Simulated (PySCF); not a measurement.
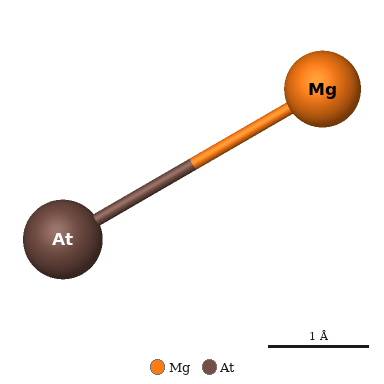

A diatomic species, drawn at its r2SCAN/def2-SVPD bond length. State: charge −1, singlet. Program: PySCF 2.14.0; Mg def2-SVPD, At def2-SVPD with ECP60; scalar-relativistic core potentials.

Give the equilibrium distance, the harmonic wavenumber and the dissociation energy to ground-configuration atoms with BHandHLYP/def2-SVPD; r2SCAN/def2-SVPD.

The species is MgAt⁻.

```
              level  r_e (Å)  ω_e (cm⁻¹)  D_e (eV)
BHandHLYP/def2-SVPD    3.129         130      0.50
   r2SCAN/def2-SVPD    3.050         152      0.73
```
